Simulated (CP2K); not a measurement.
**SnSiH5O (SMILES [SiH3][O][SnH2]): PM3**

What is the energy change on altering one bond length of SnSiH5O at PM3? 

Program for the calculation: CP2K 2026.2.

### Step 1. Starting point

The species is SnSiH5O (8 atoms), meant as a doublet with charge 0. SMILES: `[SiH3][O][SnH2]`. The coordinates come from a PBE0-D4/def2-TZVP relaxation. This is one conformer, not always the lowest.

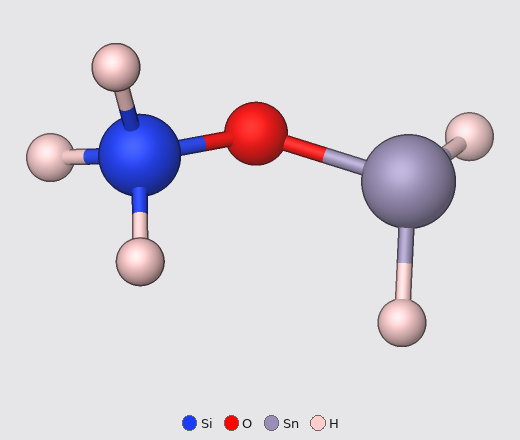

Viewed from a chosen angle; silicon blue, oxygen red, tin purple, hydrogen pink.

### Step 2. The energy at PM3

File molecule.pdb:

```
HETATM    1 Si   MOL A   1      -0.738   1.075  -0.481  1.00  0.00          SI
HETATM    2 O    MOL A   1       0.587   0.306   0.079  1.00  0.00           O
HETATM    3 Sn   MOL A   1       0.956  -1.332   1.108  1.00  0.00          SN
HETATM    4 H    MOL A   1      -1.878   0.128  -0.659  1.00  0.00           H
HETATM    5 H    MOL A   1      -0.425   1.696  -1.795  1.00  0.00           H
HETATM    6 H    MOL A   1      -1.174   2.142   0.462  1.00  0.00           H
HETATM    7 H    MOL A   1       2.665  -1.489   0.950  1.00  0.00           H
HETATM    8 H    MOL A   1       0.097  -2.584   0.279  1.00  0.00           H
END
```

File calc.inp:

```
&FORCE_EVAL
 METHOD Quickstep
 &DFT
  MULTIPLICITY 2
  SPIN_POLARIZED T
  # Quickstep
  &QS
   METHOD PM3
   EPS_DEFAULT 1.0E-10
   &SE
    &COULOMB
     CUTOFF [angstrom] 50
     RC_RANGE [angstrom] 0
    &END COULOMB
    &EXCHANGE
     CUTOFF [angstrom] 50
     RC_RANGE [angstrom] 0
    &END EXCHANGE
   &END SE
  &END QS
  # cluster boundary conditions
  &POISSON
   PERIODIC NONE
   POISSON_SOLVER ANALYTIC
  &END POISSON
  # SCF settings
  &SCF
   SCF_GUESS ATOMIC
   EPS_SCF 1.0E-06
   MAX_SCF 100
   &DIAGONALIZATION
    ALGORITHM STANDARD
   &END DIAGONALIZATION
   &MIXING
    METHOD DIRECT_P_MIXING
    ALPHA 0.4
   &END MIXING
  &END SCF
  # extra output
  &PRINT
   &MOMENTS
    PERIODIC F
    REFERENCE COM
    MAX_MOMENT 1
   &END MOMENTS
   &MO ON
    ENERGIES T
    OCCUPATION_NUMBERS T
    NDIGITS 6
    &EACH
     QS_SCF 0
    &END EACH
    ADD_LAST NUMERIC
   &END MO
   &HIRSHFELD OFF
   &END HIRSHFELD
  &END PRINT
 &END DFT
 # atoms, cell and kinds
 &SUBSYS
  &CELL
   ABC 14.5 14.7 12.9
   PERIODIC NONE
  &END CELL
  &TOPOLOGY
   COORD_FILE_NAME molecule.pdb
   COORD_FILE_FORMAT PDB
   CONN_FILE_FORMAT OFF
   &CENTER_COORDINATES
   &END CENTER_COORDINATES
  &END TOPOLOGY
 &END SUBSYS
&END FORCE_EVAL

&GLOBAL
 PROJECT_NAME calc
 RUN_TYPE ENERGY
 PRINT_LEVEL MEDIUM
&END GLOBAL
```

Launch:

```
$ OMP_NUM_THREADS=1 cp2k.psmp -i calc.inp > calc.out 2>&1
```

The log of the run:

```text
CP2K| version string:                                       CP2K version 2026.2
[...]
 GLOBAL| Method name                                                        CP2K
[...]
 GLOBAL| Run type                                                         ENERGY
[...]
                             - Atoms:                                          8
[...]
                             - Spherical basis functions:                     17
[...]
 Number of electrons:                                                         10
[...]
     1 P_Mix/Diag. 0.40E+00    0.0     0.44953408       -15.8388808448 -1.58E+01
[...]
    19 DIIS/Diag.  0.27E-06    0.0     0.00000087       -19.2612062780 -8.27E-12
  *** SCF run converged in    19 steps ***
  Core-core repulsion energy [eV]:                            747.31231149157315
  Core Hamiltonian energy [eV]:                              -808.29222179500664
  Two-electron integral energy [eV]:                         -926.28833453558730
  Electronic energy [eV]:                                   -1271.43638906280034
  Total energy [eV]:                                         -524.12407757122719
  Atomic reference energy [eV]:                               523.09543184426173
  Heat of formation [kcal/mol]:                               -23.72113586818828
[...]
 SE_DIPOLE| Moment [Debye]          0.69136295       0.44799698      -0.70194524
 SE_DIPOLE| Derivative [a.u.]       0.00000000       0.00000000       0.00000000
 ENERGY| Total FORCE_EVAL ( QS ) energy [hartree]            -19.261206278009453
[...]
```

Wall time 0.24 s (1 thread of Arm Neoverse V2, shared host).

### Step 3. The distorted shape

File molecule.pdb:

```
HETATM    1 Si   MOL A   1      -0.480   1.451  -0.232  1.00  0.00          SI
HETATM    2 O    MOL A   1       0.845   0.682   0.327  1.00  0.00           O
HETATM    3 Sn   MOL A   1       1.214  -0.957   1.357  1.00  0.00          SN
HETATM    4 H    MOL A   1      -1.620   0.503  -0.410  1.00  0.00           H
HETATM    5 H    MOL A   1      -0.167   2.072  -1.546  1.00  0.00           H
HETATM    6 H    MOL A   1      -0.916   2.518   0.711  1.00  0.00           H
HETATM    7 H    MOL A   1       2.923  -1.114   1.199  1.00  0.00           H
HETATM    8 H    MOL A   1       0.097  -2.584   0.279  1.00  0.00           H
END
```

File molecule.inp:

```
&GLOBAL
  PROJECT molecule
  RUN_TYPE ENERGY
  PRINT_LEVEL MEDIUM
&END GLOBAL
&FORCE_EVAL
  METHOD QUICKSTEP
  &DFT
    MULTIPLICITY 2
    SPIN_POLARIZED T
    ! Quickstep
    &QS
      METHOD PM3
      EPS_DEFAULT 1.0E-10
      &SE
        &COULOMB
          CUTOFF [angstrom] 50
          RC_RANGE [angstrom] 0
        &END COULOMB
        &EXCHANGE
          CUTOFF [angstrom] 50
          RC_RANGE [angstrom] 0
        &END EXCHANGE
      &END SE
    &END QS
    ! no periodic images
    &POISSON
      PERIODIC NONE
      POISSON_SOLVER ANALYTIC
    &END POISSON
    ! self-consistent field
    &SCF
      SCF_GUESS ATOMIC
      EPS_SCF 1.0E-06
      MAX_SCF 100
      &DIAGONALIZATION
        ALGORITHM STANDARD
      &END DIAGONALIZATION
      &MIXING
        METHOD DIRECT_P_MIXING
        ALPHA 0.4
      &END MIXING
    &END SCF
    &PRINT
      &MOMENTS
        PERIODIC F
        REFERENCE COM
        MAX_MOMENT 1
      &END MOMENTS
      &MO ON
        ENERGIES T
        OCCUPATION_NUMBERS T
        NDIGITS 6
        &EACH
          QS_SCF 0
        &END EACH
        ADD_LAST NUMERIC
      &END MO
      &HIRSHFELD OFF
      &END HIRSHFELD
    &END PRINT
  &END DFT
  &SUBSYS
    &CELL
      ABC 14.5 15.1 12.9
      PERIODIC NONE
    &END CELL
    &TOPOLOGY
      COORD_FILE_NAME molecule.pdb
      COORD_FILE_FORMAT PDB
      CONN_FILE_FORMAT OFF
      &CENTER_COORDINATES
      &END CENTER_COORDINATES
    &END TOPOLOGY
  &END SUBSYS
&END FORCE_EVAL
```

Launch:

```
$ OMP_NUM_THREADS=1 cp2k.psmp -i molecule.inp > molecule.out 2>&1
```

The log of the run:

```text
CP2K| version string:                                       CP2K version 2026.2
[...]
 GLOBAL| Method name                                                        CP2K
[...]
 GLOBAL| Run type                                                         ENERGY
[...]
                             - Atoms:                                          8
[...]
                             - Spherical basis functions:                     17
[...]
 Number of electrons:                                                         10
[...]
     1 P_Mix/Diag. 0.40E+00    0.0     0.44969472       -15.8684580354 -1.59E+01
[...]
    30 DIIS/Diag.  0.18E-06    0.0     0.00000045       -19.2194685612 -3.18E-12
  *** SCF run converged in    30 steps ***
  Core-core repulsion energy [eV]:                            736.71448617832232
  Core Hamiltonian energy [eV]:                              -809.31899000443104
  Two-electron integral energy [eV]:                         -900.76766542135783
  Electronic energy [eV]:                                   -1259.70282271510996
  Total energy [eV]:                                         -522.98833653678764
  Atomic reference energy [eV]:                               523.09543184426173
  Heat of formation [kcal/mol]:                                 2.46967665624910
[...]
 SE_DIPOLE| Moment [Debye]          0.55929908       0.04307689      -0.59088836
 SE_DIPOLE| Derivative [a.u.]       0.00000000       0.00000000       0.00000000
 ENERGY| Total FORCE_EVAL ( QS ) energy [hartree]            -19.219468561161733
[...]
```

Wall time 0.26 s (1 thread of Arm Neoverse V2, shared host).

### Step 4. Summary of results

At PM3:

| quantity | value |
| --- | --- |
| first shape: total energy | -19.26121 Eh |
| first shape: dipole moment | 1.08 D |
| first shape: HOMO energy (highest over α and β) | -8.95 eV |
| first shape: heat of formation | -23.7 kcal/mol |
| distorted shape: total energy | -19.21947 Eh |
| distorted shape: dipole moment | 0.81 D |
| distorted shape: HOMO energy (highest over α and β) | -8.92 eV |
| distorted shape: heat of formation | 2.5 kcal/mol |
| energy change with the Sn3–H8 bond stretched from 1.730 to 2.249 Å | 1.136 eV |

In words: With the Sn3–H8 bond stretched from 1.730 to 2.249 Å the energy rises by 1.14 eV (110 kJ/mol). The first shape isn't relaxed at this level, so the change isn't measured from a minimum.
